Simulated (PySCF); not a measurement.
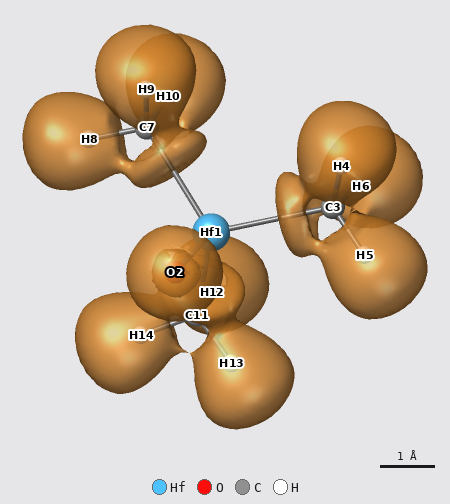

C₃H₉HfO (charge −1). Isosurface of the electron localisation function at 0.75 (orange), seen at a tilt. Core shells and regions of very low density are left out.

Core potentials replace the inner electrons of Hf.

Computed with RKS TPSS, Hf def2-SVP with ECP60, O def2-SVP, C def2-SVP, H def2-SVP; non-relativistic Hamiltonian with scalar-relativistic core potentials where named; density fitting (PySCF 2.14.0).

```xyz
14

Hf    0.0251   -0.0242    0.0009
O     1.1446    0.9571    1.0426
C    -1.3151   -1.3283    1.3959
H    -0.7218   -2.0714    1.9767
H    -1.8647   -0.7286    2.1559
H    -2.0879   -1.9139    0.8448
C     1.3201   -1.3633   -1.4006
H     1.9234   -0.7543   -2.1117
H     2.0559   -1.9874   -0.8461
H     0.7227   -2.0671   -2.0264
C    -1.2815    1.4380   -1.2594
H    -1.9124    0.9203   -2.0197
H    -1.9834    2.0265   -0.6259
H    -0.6793    2.1905   -1.8153
```

Q: Identify the bonds, lone pairs and shells in this picture.

A: At this value the surface marks out one region wrapped around O (its valence shell) and three joined regions spread over several atoms (C, H), in which their bonds and any lone pairs are merged.

Values along some short contacts:
Hf–O (1.82 Å): the ELF peaks at about 0.80 in the valence shell of O, 0.5 Å from its nucleus, and drops to about 0.30 between the two atoms. C–Hf (2.33 Å): the ELF peaks at about 0.95 in the valence shell of C, 0.8 Å from its nucleus, and is about 0.40 at the midpoint.

Run time: the PySCF run behind this (14 atoms in its input) took 56 s of wall time on 4 threads of Intel Xeon Platinum 8559C (Emerald Rapids). The host was shared with other jobs, which can slow a run.
